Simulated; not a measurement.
A series of calculations on GeSiH7OF

### Relaxation

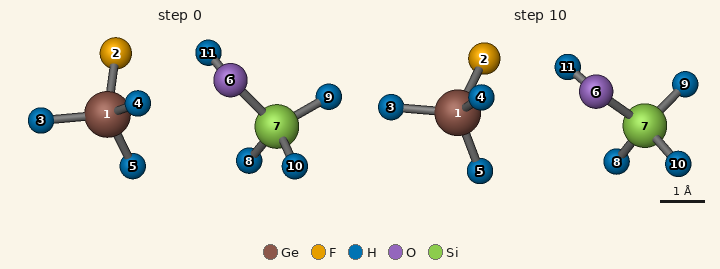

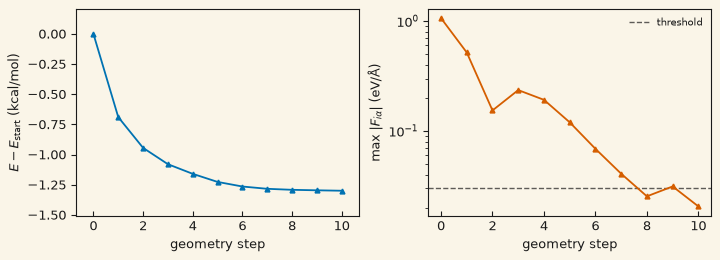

First and last geometry of a relaxation of GeSiH$_{7}$OF, with the history of the run. The picture is a ball-and-stick view, seen at a tilt.

The run was meant to prepare an end point of a later path (reaction) calculation, from a guessed geometry; whether the relaxed structure still is that end point isn't judged here.

These are results of an electronic-structure code, RKS BHLYP-D4/def2-mTZVP, not measurements. Settings: no spin polarisation; force threshold 0.03 eV/Å; at most 50 steps.

> Did the run converge, and what did it change?

It converged. The atom that moves furthest after the best rigid fit is H10 (0.60 Å). Largest moves by element: H 0.60 Å, O 0.33 Å, F 0.23 Å, Ge 0.23 Å, Si 0.21 Å. Among the contacts that change: Ge1–F2 1.714 → 1.756 Å, O6–H11 0.975 → 0.958 Å, Si7–H10 1.465 → 1.470 Å. Among the angles between lasting bonds that change: F2–Ge1–H4 108.4° → 106.2°. After 10 geometry steps the energy has fallen by 1.30 kcal/mol. The largest force component goes from 1.1 to 0.021 eV/Å. The run took 24 s on 4 threads of Arm Neoverse V2, on a shared host, peak memory 0.3 GiB.

```
step  E − E(0), kcal/mol  largest force component, eV/Å
   0                0.00                         1.0636
   1               -0.69                         0.5179
   2               -0.94                         0.1537
   3               -1.08                         0.2355
   4               -1.16                         0.1920
   5               -1.23                         0.1198
   6               -1.26                         0.0687
   7               -1.28                         0.0408
   8               -1.29                         0.0254
   9               -1.30                         0.0312
  10               -1.30                         0.0205
```

### Relaxation

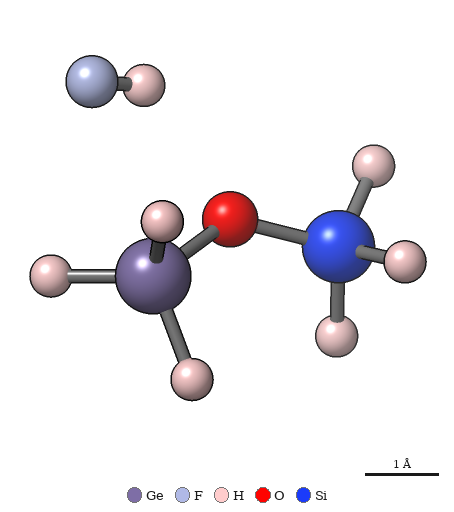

Starting structure of GeSiH₇OF. Style: ball-and-stick. Shown at a tilt.

The run was meant to prepare an end point of a later path (reaction) calculation, from a guessed geometry; whether the relaxed structure still is that end point isn't judged here.

Computed with RKS BHLYP-D4/def2-mTZVP.

Input
```yaml
crystal:
  periodic: [false, false, false]
  atoms:
    - { symbol: Ge, position_ang: [-0.272732, -0.134915, -0.440149] }
    - { symbol: F, position_ang: [-0.15574, 0.818699, 2.281624] }
    - { symbol: H, position_ang: [0.933785, -0.714766, 0.279624] }
    - { symbol: H, position_ang: [-0.224206, 1.382798, -0.572546] }
    - { symbol: H, position_ang: [-0.459095, -0.777427, -1.82209] }
    - { symbol: O, position_ang: [-1.727176, -0.56643, 0.490304] }
    - { symbol: Si, position_ang: [-3.203635, -1.087061, 0.017951] }
    - { symbol: H, position_ang: [-3.127345, -2.451126, -0.534542] }
    - { symbol: H, position_ang: [-4.086632, -1.082009, 1.193211] }
    - { symbol: H, position_ang: [-3.760951, -0.201019, -1.02044] }
    - { symbol: H, position_ang: [-0.965374, 0.380457, 2.326353] }
basis:
  gaussian: { orbitals: def2-mTZVP }
hamiltonian:
  xc: { name: BHLYP }
  dispersion: d4
relax:
  f_tol: 0.03
  max_steps: 50
```

Launched with:
```bash
dft run input.yaml --threads 4 --pin off --max-ram 5120MiB --backend cpu --events-out ev --progress --plain --runs-dir out
```

> Predict the outcome.

After 9 accepted moves (11 points after the start) the energy has fallen by 4.26 kcal/mol. Largest force component: 0.32 eV/Å at the start, 0.011 eV/Å at the end. The line search rejected the trial steps at points 1, 9 of the run, counted from 0. The atom that moves furthest after the best rigid fit is F2 (0.94 Å). By element the largest moves are F 0.94 Å, H 0.49 Å, O 0.25 Å, Ge 0.22 Å, Si 0.20 Å. Some distances before and after: Ge1–O6 1.780 → 1.796 Å, F2–H11 0.922 → 0.936 Å, O6–Si7 1.635 → 1.649 Å, Ge1–H5 1.535 → 1.528 Å.

Step by step:

| step | E − E(0), kcal/mol | largest force component, eV/Å | note |
| --- | --- | --- | --- |
| 0 | 0.00 | 0.3171 |  |
| 1 | 0.59 | 2.4078 | rejected |
| 2 | -0.86 | 0.7733 |  |
| 3 | -1.72 | 0.7007 |  |
| 4 | -2.85 | 0.5763 |  |
| 5 | -3.29 | 0.3052 |  |
| 6 | -3.76 | 0.2256 |  |
| 7 | -4.11 | 0.2252 |  |
| 8 | -4.23 | 0.1762 |  |
| 9 | -4.13 | 0.6135 | rejected |
| 10 | -4.26 | 0.0493 |  |
| 11 | -4.26 | 0.0107 |  |

Final geometry:

```xyz
11

Ge   -0.1655   -0.1314   -0.6342
F    -0.9226    0.5722    2.7651
H     1.0208   -0.7555    0.0855
H    -0.0118    1.3715   -0.8276
H    -0.4856   -0.8443   -1.9470
O    -1.5836   -0.3710    0.4410
Si   -3.0857   -0.9853    0.1502
H    -2.9763   -2.3667   -0.3481
H    -3.8261   -0.9550    1.4165
H    -3.7769   -0.1729   -0.8654
H    -1.2357    0.2055    1.9632
```

The end point in the same view:

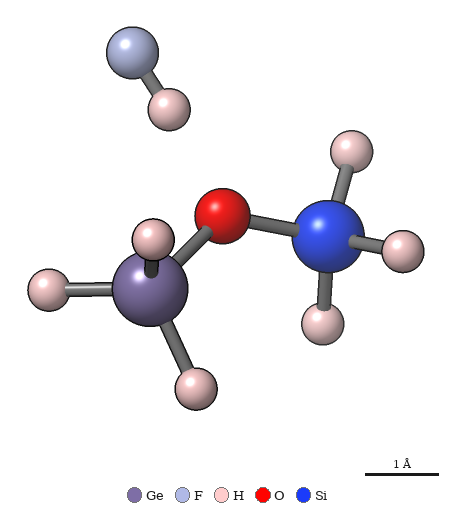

Limits of the set-up: the start holds two separate molecules, 2.2 Å apart at their closest, whose relative position is a soft coordinate.

### Path

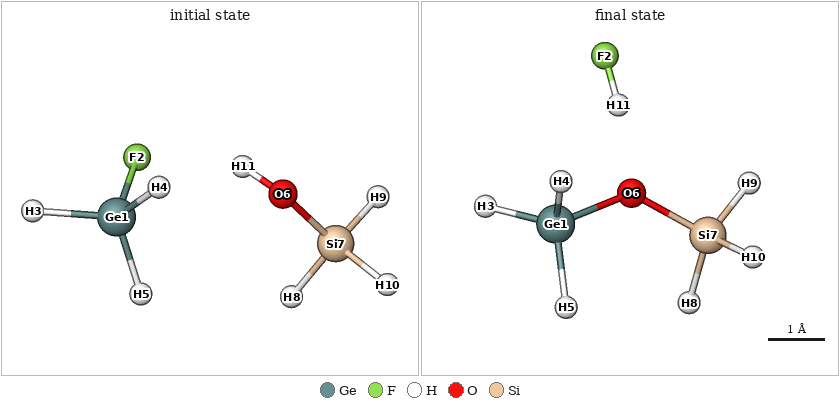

The two relaxed end points of a path for GeSiH7OF. Style: ball-and-stick. Shown at a tilt.

Level of theory: RKS BHLYP-D4/def2-mTZVP.

Settings: 7 movable images; climbing image; force threshold 0.05 eV/Å; iteration limit 60.

Start:
```xyz
11

Ge    0.6577    0.1634   -0.1232
F     0.0168   -0.2163    1.4665
H     2.1705    0.0623    0.0454
H     0.1945    1.5761   -0.4405
H     0.1045   -0.8941   -1.0663
O    -2.5120    0.0842    0.5099
Si   -3.6789   -1.0333    0.2273
H    -3.0998   -2.3676   -0.0240
H    -4.6170   -1.1497    1.3603
H    -4.4065   -0.5828   -0.9674
H    -1.8790   -0.0750    1.2112
```

End:
```xyz
11

Ge   -0.1441   -0.0571   -0.5683
F    -1.0899    0.5838    2.7959
H     1.0377   -0.6267    0.2021
H    -0.0569    1.4530   -0.7472
H    -0.3679   -0.7756   -1.8979
O    -1.5962   -0.3745    0.4394
Si   -3.0508   -1.0604    0.0768
H    -2.8500   -2.4311   -0.4226
H    -3.8490   -1.0759    1.3079
H    -3.7346   -0.2761   -0.9656
H    -1.3474    0.2077    1.9788
```

What barrier does the band find between them, and by what path?

Answer. Forward barrier 27.5 kcal/mol, backward barrier 25.5 kcal/mol, with image 4 at the top; the reaction energy is +2.1 kcal/mol. Breaking: Ge1–F2 (1.76 → 2.11 at the top → 3.55 Å), O6–H11 (0.96 → 1.05 at the top → 1.66 Å). Forming: F2–H11 (1.92 → 1.33 at the top → 0.94 Å), Ge1–O6 (3.23 → 1.96 at the top → 1.80 Å). The band converged in 23 iterations, with a climbing image at the top.

Energies of the converged images:

| image | path (Å) | E (kcal/mol) |
| --- | --- | --- |
| 0 | 0.00 | 0.0 |
| 1 | 0.89 | 0.3 |
| 2 | 1.77 | 3.0 |
| 3 | 2.66 | 15.7 |
| 4 | 3.55 | 27.5 |
| 5 | 4.42 | 4.4 |
| 6 | 5.29 | 2.1 |
| 7 | 6.17 | 2.1 |
| 8 | 7.04 | 2.1 |

The geometry at the top of the path:

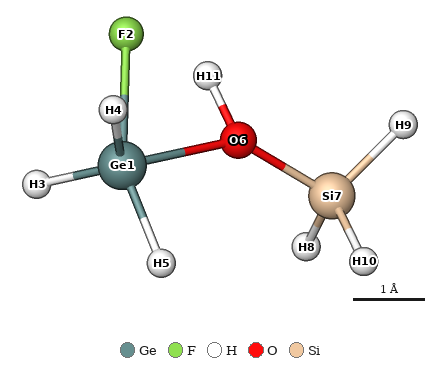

Cost: 4.9 min on 4 threads of Arm Neoverse V2, with other jobs on the host, peak memory 0.31 GiB.
